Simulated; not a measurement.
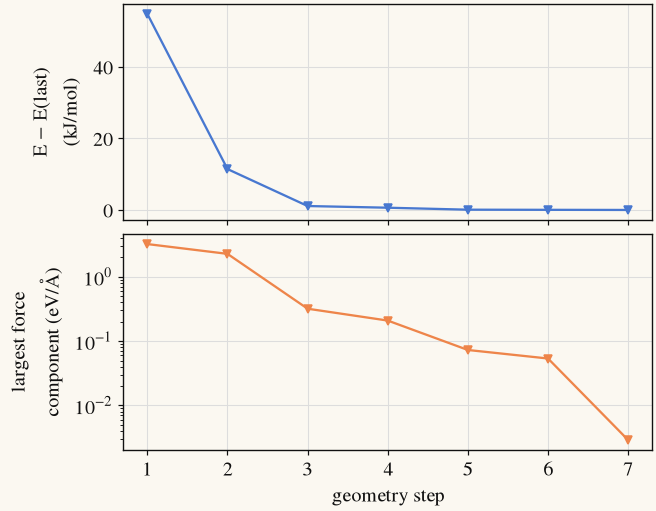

History of a geometry optimisation.

```
crystal:
  periodic: [false, false, false]
  atoms:
    - {symbol: Si, position_ang: [-0.607940, -0.633593, -0.304516]}
    - {symbol: Te, position_ang: [0.953860, 1.204250, 0.280971]}
    - {symbol: H, position_ang: [-1.235768, -1.013402, 0.891118]}
    - {symbol: H, position_ang: [0.597281, -1.617673, -0.109569]}
    - {symbol: H, position_ang: [0.222924, 2.379565, -0.844645]}
basis:
  gaussian: {orbitals: def2-SVP}
total_charge: -1
hamiltonian: {xc: hf}
relax: {f_tol: 0.01, max_steps: 80, max_displacement: 0.2}
```

Command:
```bash
dft run in.yaml --threads 2 --pin off --events-out ev --progress --plain --max-ram 3481MiB
```

How did the optimisation end?

Answer. The optimisation met its thresholds at geometry 7, counting the start as the first. The energy fell by about 55 kJ/mol from the first step to the last. The largest force on an atom goes from about 3.2 eV/Å at the start to 2.9 × 10⁻³ eV/Å at the end.

By which step was nine tenths of the energy gained?

Answer. By step 3 of 7.

Timing: the run behind this (5 atoms in its input) needed 6 s of wall time on 2 threads of AMD EPYC 7R43. The host was shared, so the time is rough. The program was a development build.
